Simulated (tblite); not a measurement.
**Run report: CH5O2Si, geometry relaxation (part 1 of 3)**

The run: geometry relaxation of CH5O2Si, multiplicity 2. Method and program: GFN2-xTB, U-SCC (tblite 0.8.0).

The geometry comes from this level: GFN2-xTB.

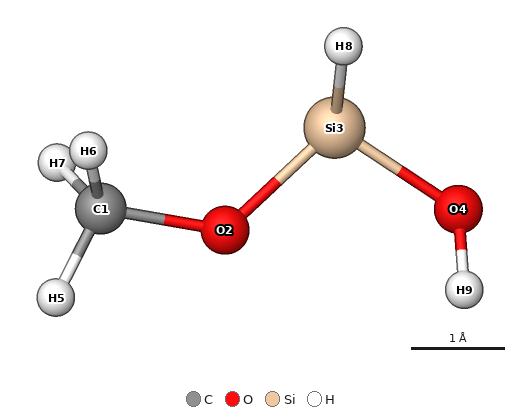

Fig. 1: The structure as given in the input (ball-and-stick view, seen at a tilt; atoms are numbered from 1 in the order of the input).

The input (script.py):
```python
import json
import numpy as np
from tblite.interface import Calculator
from tblite.interface import symbols_to_numbers
from scipy.optimize import minimize

symbols = list(map(str, np.loadtxt("input.xyz", skiprows=2, usecols=0, dtype=str, ndmin=1)))
numbers = np.array(symbols_to_numbers(symbols))
positions = np.loadtxt("input.xyz", skiprows=2, usecols=(1, 2, 3), ndmin=2) / 0.5291772

calculator = Calculator("GFN2-xTB", numbers, positions, charge=0, uhf=1)
calculator.set("verbosity", 0)
calculator.set("accuracy", 0.01)
calculator.add("spin-polarization", 1.0)
last, frames, energies, grads = [None], [], [], []

def fun(x):
    calculator.update(x.reshape(-1, 3))
    last[0] = calculator.singlepoint(last[0])
    return float(last[0].get('energy')), last[0].get('gradient').ravel()

def show(x):
    e, g = fun(x)
    frames.append(x.reshape(-1, 3).tolist())
    energies.append(e)
    grads.append(g.reshape(-1, 3).tolist())
    print(f"{len(energies) - 1:4d} {e:16.9f} {np.abs(g).max():12.3e} {np.linalg.norm(g):12.3e}")

print("step      energy/Eh       max grad     grad norm")
show(positions.ravel())
opt = minimize(fun, positions.ravel(), jac=True, method="BFGS", callback=show, options={"gtol": 3e-05, "maxiter": 500})
print("converged:", opt.success, "-", opt.message)
fun(opt.x)
result = last[0]
final = opt.x.reshape(-1, 3)
print("final geometry (angstrom)")
for s, p in zip(symbols, final * 0.529177210903):
    print(f"{s:<2} {p[0]:12.6f} {p[1]:12.6f} {p[2]:12.6f}")
print(f"total energy: {result.get('energy') * 627.5095:.8f} kcal/mol")
eps = np.atleast_2d(result.get("orbital-energies")) * 27.211386
occ = np.atleast_2d(result.get("orbital-occupations"))
filled = occ.sum(axis=0) if eps.shape[0] == 1 else occ[0]
homo = np.nonzero(filled > 0.5)[0].max()
print("  MO   occupation   energy/eV")
for i in range(max(0, homo - 4), min(eps.shape[1], homo + 5)):
    print(f"{i + 1:4d} {filled[i]:10.4f} {eps[0, i]:12.4f}")
mu = result.get("dipole") * 2.541746
print(f"|mu|: {np.linalg.norm(mu):.4f} D, components " + " ".join(f"{c:.4f}" for c in mu))
q = result.get("charges")
print("Charges:", " ".join(f"{s}{i + 1}={c:+.4f}" for i, (s, c) in enumerate(zip(symbols, q))))
out = {k: np.asarray(result.get(k)).tolist() for k in ("energy", "gradient", "charges", "dipole", "orbital-energies", "orbital-occupations")}
out.update(symbols=symbols, positions=(positions * 0.529177210903).tolist(), final=final.tolist(), frames=frames, step_energies=energies, grads=grads, success=bool(opt.success))
json.dump(out, open("results.json", "w"))
```

File input.xyz:
```
9

C     -0.751480     1.268550    -0.146210
O     -0.360730    -0.054810    -0.287190
Si     1.128750    -0.693040    -0.038670
O      0.939630    -2.272560    -0.330180
H     -1.825520     1.326860    -0.330960
H     -0.541290     1.636360     0.862590
H     -0.230800     1.909830    -0.863430
H      1.558760    -0.438010     1.334490
H      0.082670    -2.683190    -0.200430
```

Hardware: 1 thread of Intel Xeon @ 2.70GHz, 189 GiB of memory available, shared host.

Launch command:
```bash
python script.py
```

Output:
```
step      energy/Eh       max grad     grad norm
   0    -14.580545150    1.134e-03    1.649e-03
   1    -14.580547335    7.693e-04    1.089e-03
   2    -14.580549545    3.565e-04    7.194e-04
   3    -14.580550132    2.827e-04    6.382e-04
   4    -14.580550917    3.308e-04    4.692e-04
   5    -14.580551247    2.433e-04    3.901e-04
   6    -14.580551485    1.611e-04    3.244e-04
   7    -14.580551644    1.476e-04    2.675e-04
   8    -14.580551759    1.258e-04    2.480e-04
   9    -14.580551877    1.659e-04    2.766e-04
  10    -14.580552043    1.686e-04    3.283e-04
  11    -14.580552239    1.608e-04    3.304e-04
  12    -14.580552393    1.248e-04    2.491e-04
  13    -14.580552477    8.875e-05    1.857e-04
  14    -14.580552534    8.590e-05    1.875e-04
  15    -14.580552607    1.070e-04    2.184e-04
  16    -14.580552699    1.439e-04    2.332e-04
  17    -14.580552787    1.175e-04    2.073e-04
  18    -14.580552854    7.756e-05    1.846e-04
  19    -14.580552917    7.678e-05    1.994e-04
  20    -14.580553001    1.014e-04    2.402e-04
  21    -14.580553117    1.272e-04    2.729e-04
  22    -14.580553245    1.085e-04    2.620e-04
  23    -14.580553352    9.221e-05    2.243e-04
  24    -14.580553436    8.585e-05    2.129e-04
  25    -14.580553523    1.119e-04    2.424e-04
  26    -14.580553656    1.362e-04    3.120e-04
  27    -14.580553868    1.647e-04    4.006e-04
  28    -14.580554200    1.805e-04    4.730e-04
  29    -14.580554619    1.766e-04    4.622e-04
  30    -14.580554894    1.447e-04    3.479e-04
  31    -14.580555070    1.153e-04    2.559e-04
  32    -14.580555177    1.128e-04    2.471e-04
  33    -14.580555291    1.194e-04    2.533e-04
  34    -14.580555405    8.804e-05    2.248e-04
  35    -14.580555482    7.445e-05    1.703e-04
  36    -14.580555528    7.717e-05    1.529e-04
  37    -14.580555573    7.803e-05    1.741e-04
  38    -14.580555645    7.632e-05    2.176e-04
  39    -14.580555753    1.118e-04    2.546e-04
  40    -14.580555870    1.026e-04    2.532e-04
  41    -14.580555978    1.208e-04    2.449e-04
  42    -14.580556099    1.671e-04    2.748e-04
  43    -14.580556270    1.832e-04    3.370e-04
  44    -14.580556503    1.696e-04    3.664e-04
  45    -14.580556715    1.290e-04    2.937e-04
  46    -14.580556836    8.229e-05    2.051e-04
  47    -14.580556906    7.649e-05    2.037e-04
  48    -14.580557001    1.023e-04    2.595e-04
  49    -14.580557157    1.485e-04    3.331e-04
  50    -14.580557408    1.883e-04    3.836e-04
  51    -14.580557732    1.727e-04    3.424e-04
  52    -14.580557875    9.523e-05    2.279e-04
  53    -14.580557955    7.116e-05    1.500e-04
  54    -14.580557990    6.406e-05    1.479e-04
  55    -14.580558040    7.079e-05    1.543e-04
  56    -14.580558095    7.425e-05    1.478e-04
  57    -14.580558141    5.455e-05    1.363e-04
  58    -14.580558176    5.873e-05    1.434e-04
  59    -14.580558222    6.595e-05    1.715e-04
  60    -14.580558299    7.487e-05    2.114e-04
  61    -14.580558425    9.885e-05    2.470e-04
  62    -14.580558610    1.097e-04    2.578e-04
  63    -14.580558752    1.068e-04    2.193e-04
  64    -14.580558837    1.012e-04    1.710e-04
  65    -14.580558889    7.837e-05    1.470e-04
  66    -14.580558929    6.304e-05    1.280e-04
  67    -14.580558970    3.448e-05    8.752e-05
  68    -14.580558989    1.628e-05    3.908e-05
converged: True - Optimization terminated successfully.
final geometry (angstrom)
C     -0.749125     1.269159    -0.150300
O     -0.356251    -0.054453    -0.286570
Si     1.129381    -0.692663    -0.015618
O      0.948061    -2.268144    -0.335893
H     -1.829537     1.318399    -0.294506
H     -0.502787     1.655014     0.842930
H     -0.260140     1.900153    -0.897714
H      1.534564    -0.453926     1.365691
H      0.085825    -2.673551    -0.228010
total energy: -9149.43928092 kcal/mol
  MO   occupation   energy/eV
   9     1.0000     -12.7504
  10     1.0000     -12.5716
  11     1.0000     -11.7991
  12     1.0000     -11.6513
  13     1.0000      -7.8868
  14     0.0000      -3.9367
  15     0.0000      -3.7917
  16     0.0000      -1.4439
  17     0.0000       0.3343
|mu|: 1.9865 D, components -1.3344 1.1530 0.9144
Charges: C1=+0.0485 O2=-0.3782 Si3=+0.4631 O4=-0.4780 H5=+0.0438 H6=+0.0215 H7=+0.0271 H8=-0.0514 H9=+0.3036
```

Trajectory as extended XYZ (Å, eV, eV/Å), 50 of the 69 frames kept, from step=0 to step=68:
```
9
Properties=species:S:1:pos:R:3:forces:R:3 step=0 energy=-396.75685
C    -0.7515    1.2686   -0.1462   -0.0010   0.0203  -0.0004
O    -0.3607   -0.0548   -0.2872    0.0001  -0.0095  -0.0100
Si    1.1287   -0.6930   -0.0387   -0.0093   0.0074   0.0583
O     0.9396   -2.2726   -0.3302    0.0022  -0.0237  -0.0154
H    -1.8255    1.3269   -0.3310    0.0094  -0.0029   0.0045
H    -0.5413    1.6364    0.8626   -0.0017  -0.0022  -0.0119
H    -0.2308    1.9098   -0.8634   -0.0062  -0.0082   0.0075
H     1.5588   -0.4380    1.3345   -0.0010  -0.0038  -0.0350
H     0.0827   -2.6832   -0.2004    0.0074   0.0226   0.0025
9
Properties=species:S:1:pos:R:3:forces:R:3 step=1 energy=-396.75691
C    -0.7515    1.2688   -0.1462   -0.0003   0.0065  -0.0009
O    -0.3607   -0.0549   -0.2873   -0.0026  -0.0017  -0.0082
Si    1.1286   -0.6930   -0.0381   -0.0123  -0.0070   0.0396
O     0.9396   -2.2728   -0.3303    0.0116  -0.0071  -0.0130
H    -1.8254    1.3268   -0.3309    0.0059  -0.0020   0.0037
H    -0.5413    1.6363    0.8625   -0.0006  -0.0004  -0.0074
H    -0.2309    1.9098   -0.8633   -0.0031  -0.0042   0.0032
H     1.5588   -0.4380    1.3341    0.0024  -0.0018  -0.0204
H     0.0828   -2.6830   -0.2004   -0.0011   0.0177   0.0034
9
Properties=species:S:1:pos:R:3:forces:R:3 step=3 energy=-396.75698
C    -0.7515    1.2690   -0.1463    0.0013  -0.0100  -0.0015
O    -0.3609   -0.0550   -0.2877   -0.0043   0.0020  -0.0034
Si    1.1280   -0.6933   -0.0363   -0.0123  -0.0135  -0.0034
O     0.9402   -2.2731   -0.3310    0.0062   0.0028  -0.0070
H    -1.8252    1.3267   -0.3307   -0.0029  -0.0001   0.0015
H    -0.5413    1.6363    0.8621    0.0020   0.0019   0.0015
H    -0.2310    1.9096   -0.8632    0.0019   0.0025  -0.0043
H     1.5589   -0.4381    1.3333    0.0088   0.0024   0.0145
H     0.0828   -2.6821   -0.2003   -0.0008   0.0121   0.0021
9
Properties=species:S:1:pos:R:3:forces:R:3 step=4 energy=-396.75700
C    -0.7514    1.2688   -0.1463    0.0003  -0.0023  -0.0014
O    -0.3610   -0.0550   -0.2879   -0.0041  -0.0045  -0.0018
Si    1.1274   -0.6938   -0.0357   -0.0023  -0.0006  -0.0075
O     0.9405   -2.2732   -0.3314    0.0003  -0.0029  -0.0060
H    -1.8252    1.3267   -0.3306   -0.0034   0.0001   0.0009
H    -0.5413    1.6364    0.8621    0.0024   0.0003   0.0009
H    -0.2310    1.9096   -0.8633    0.0009   0.0009  -0.0033
H     1.5592   -0.4381    1.3334    0.0068   0.0016   0.0170
H     0.0828   -2.6814   -0.2001   -0.0010   0.0074   0.0013
9
Properties=species:S:1:pos:R:3:forces:R:3 step=6 energy=-396.75702
C    -0.7514    1.2687   -0.1464   -0.0016   0.0032  -0.0009
O    -0.3613   -0.0551   -0.2882   -0.0029  -0.0058   0.0003
Si    1.1270   -0.6942   -0.0355    0.0083   0.0075   0.0008
O     0.9407   -2.2734   -0.3319   -0.0022  -0.0014  -0.0042
H    -1.8253    1.3267   -0.3305   -0.0008   0.0004   0.0008
H    -0.5412    1.6364    0.8620    0.0024  -0.0022  -0.0021
H    -0.2310    1.9096   -0.8635   -0.0010  -0.0024  -0.0010
H     1.5597   -0.4380    1.3340    0.0008  -0.0014   0.0056
H     0.0827   -2.6806   -0.2000   -0.0030   0.0021   0.0006
9
Properties=species:S:1:pos:R:3:forces:R:3 step=7 energy=-396.75702
C    -0.7515    1.2686   -0.1465   -0.0015   0.0009  -0.0007
O    -0.3614   -0.0553   -0.2882   -0.0007  -0.0032   0.0015
Si    1.1270   -0.6941   -0.0355    0.0076   0.0053   0.0041
O     0.9408   -2.2735   -0.3322   -0.0023   0.0029  -0.0026
H    -1.8253    1.3267   -0.3305   -0.0001   0.0006   0.0008
H    -0.5411    1.6364    0.8620    0.0022  -0.0026  -0.0027
H    -0.2310    1.9095   -0.8635   -0.0014  -0.0032  -0.0008
H     1.5598   -0.4380    1.3343   -0.0013  -0.0024   0.0002
H     0.0826   -2.6803   -0.1999   -0.0026   0.0016   0.0003
9
Properties=species:S:1:pos:R:3:forces:R:3 step=8 energy=-396.75703
C    -0.7515    1.2686   -0.1465   -0.0008  -0.0023  -0.0006
O    -0.3615   -0.0554   -0.2883    0.0019  -0.0005   0.0024
Si    1.1272   -0.6940   -0.0354    0.0041   0.0020   0.0046
O     0.9407   -2.2735   -0.3324   -0.0024   0.0065  -0.0012
H    -1.8254    1.3267   -0.3304    0.0001   0.0007   0.0007
H    -0.5410    1.6363    0.8619    0.0020  -0.0024  -0.0025
H    -0.2310    1.9095   -0.8636   -0.0014  -0.0033  -0.0011
H     1.5599   -0.4380    1.3346   -0.0023  -0.0028  -0.0022
H     0.0825   -2.6801   -0.1999   -0.0014   0.0022  -0.0001
9
Properties=species:S:1:pos:R:3:forces:R:3 step=10 energy=-396.75703
C    -0.7516    1.2685   -0.1466    0.0016  -0.0068  -0.0001
O    -0.3617   -0.0558   -0.2882    0.0065   0.0039   0.0034
Si    1.1276   -0.6937   -0.0350   -0.0054  -0.0029   0.0004
O     0.9406   -2.2731   -0.3329   -0.0019   0.0087   0.0012
H    -1.8255    1.3268   -0.3303   -0.0002  -0.0006   0.0006
H    -0.5406    1.6361    0.8616    0.0013  -0.0006  -0.0005
H    -0.2311    1.9091   -0.8638   -0.0010  -0.0030  -0.0024
H     1.5600   -0.4382    1.3351   -0.0022  -0.0024  -0.0016
H     0.0823   -2.6795   -0.1998    0.0013   0.0038  -0.0010
9
Properties=species:S:1:pos:R:3:forces:R:3 step=11 energy=-396.75704
C    -0.7516    1.2682   -0.1467    0.0026  -0.0057   0.0005
O    -0.3616   -0.0560   -0.2880    0.0065   0.0049   0.0030
Si    1.1278   -0.6935   -0.0347   -0.0083  -0.0030  -0.0026
O     0.9404   -2.2727   -0.3333   -0.0009   0.0059   0.0017
H    -1.8255    1.3268   -0.3302    0.0002  -0.0022   0.0005
H    -0.5404    1.6359    0.8614    0.0007   0.0008   0.0009
H    -0.2312    1.9088   -0.8640   -0.0009  -0.0028  -0.0031
H     1.5600   -0.4385    1.3354   -0.0017  -0.0018   0.0004
H     0.0821   -2.6790   -0.1998    0.0017   0.0040  -0.0014
9
Properties=species:S:1:pos:R:3:forces:R:3 step=12 energy=-396.75704
C    -0.7517    1.2680   -0.1468    0.0024  -0.0017   0.0011
O    -0.3615   -0.0561   -0.2879    0.0038   0.0040   0.0018
Si    1.1279   -0.6934   -0.0345   -0.0064  -0.0009  -0.0036
O     0.9403   -2.2723   -0.3336    0.0004   0.0013   0.0014
H    -1.8256    1.3268   -0.3301    0.0010  -0.0039   0.0006
H    -0.5401    1.6357    0.8612    0.0002   0.0020   0.0017
H    -0.2314    1.9085   -0.8643   -0.0008  -0.0026  -0.0032
H     1.5601   -0.4387    1.3357   -0.0015  -0.0013   0.0018
H     0.0820   -2.6784   -0.1998    0.0009   0.0032  -0.0016
9
Properties=species:S:1:pos:R:3:forces:R:3 step=14 energy=-396.75705
C    -0.7516    1.2678   -0.1468    0.0004   0.0040   0.0013
O    -0.3613   -0.0561   -0.2877   -0.0017   0.0005   0.0000
Si    1.1278   -0.6933   -0.0344    0.0019   0.0018  -0.0007
O     0.9402   -2.2720   -0.3338    0.0016  -0.0031   0.0003
H    -1.8256    1.3266   -0.3300    0.0015  -0.0044   0.0010
H    -0.5399    1.6357    0.8611    0.0002   0.0029   0.0012
H    -0.2315    1.9082   -0.8646   -0.0007  -0.0015  -0.0026
H     1.5600   -0.4389    1.3359   -0.0018  -0.0013   0.0009
H     0.0819   -2.6779   -0.1998   -0.0013   0.0012  -0.0015
9
Properties=species:S:1:pos:R:3:forces:R:3 step=15 energy=-396.75705
C    -0.7515    1.2678   -0.1468   -0.0006   0.0047   0.0009
O    -0.3612   -0.0560   -0.2876   -0.0033  -0.0014  -0.0003
Si    1.1277   -0.6933   -0.0344    0.0055   0.0015   0.0013
O     0.9402   -2.2719   -0.3338    0.0016  -0.0032   0.0001
H    -1.8255    1.3264   -0.3299    0.0009  -0.0036   0.0013
H    -0.5399    1.6357    0.8611    0.0003   0.0032   0.0005
H    -0.2315    1.9080   -0.8648   -0.0006  -0.0003  -0.0019
H     1.5599   -0.4390    1.3360   -0.0021  -0.0014  -0.0003
H     0.0819   -2.6777   -0.1999   -0.0018   0.0004  -0.0015
```

The tblite run behind this (9 atoms in its input) needed 1.7 s of wall time on one thread of Intel Xeon at 2.7 GHz. The machine was shared with other jobs.
